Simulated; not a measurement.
```yaml
atoms:
  - { symbol: Zn, position_ang: [0.0993, -0.7709, 0.7095] }
  - { symbol: F, position_ang: [0.3154, -0.6097, 2.4578] }
  - { symbol: O, position_ang: [0.1043, -1.3493, -0.9916] }
  - { symbol: H, position_ang: [0.2698, 2.2427, 0.2731] }
  - { symbol: S, position_ang: [-0.8239, 1.5350, -0.0543] }
  - { symbol: H, position_ang: [0.3876, -2.2553, -1.1237] }
  - { symbol: H, position_ang: [-0.3523, 1.2076, -1.2709] }
```

The reactant side of a reaction path; geometry: PBE0-D4/def2-TZVP.

These are results of an electronic-structure code, RKS PBE0-D4/def2-TZVPP, not measurements.

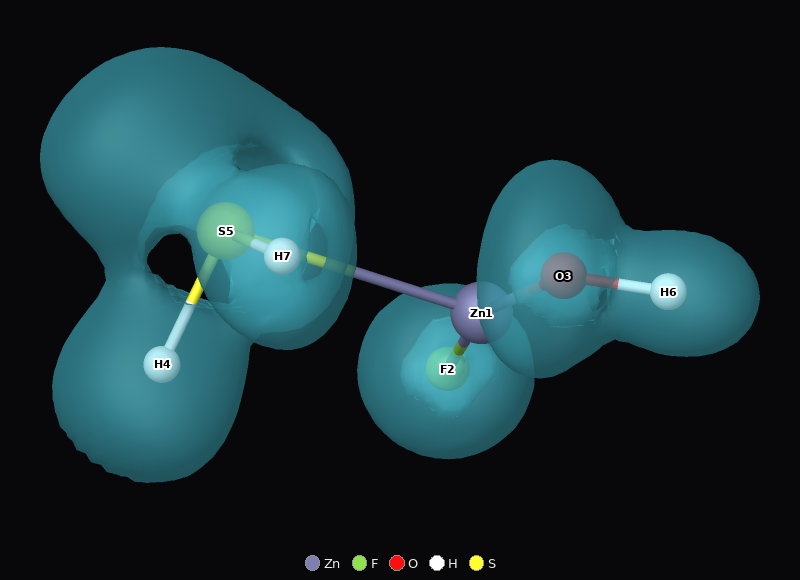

FH3OSZn. Isosurface of the electron localisation function at 0.75 (cyan), seen from one side. Core shells and regions of very low density are left out.

Identify the bonds, lone pairs and shells in this picture.

At this value the surface marks out one region wrapped around F (its valence shell), one joined region spread over several atoms (H, O), in which their bonds and any lone pairs are merged and one joined region spread over several atoms (H, S), in which their bonds and any lone pairs are merged.

Values along some short contacts:
Zn–F (1.77 Å): the ELF peaks at about 0.80 in the valence shell of F, 0.6 Å from its nucleus, and is about 0.15 at the midpoint. Zn–O (1.80 Å): the ELF peaks at about 0.85 in the valence shell of O, 0.6 Å from its nucleus, and is about 0.20 at the midpoint.

Time and hardware: the PBE0-D4/def2-TZVPP run behind this (7 atoms in its input) took 2.4 s of wall time on 4 threads of Arm Neoverse V1. The command was `dft run in.yaml --threads 4 --pin off --events-out ev --progress --plain --max-ram 9574MiB`. The host was shared, so the time is rough. The program was a development build.
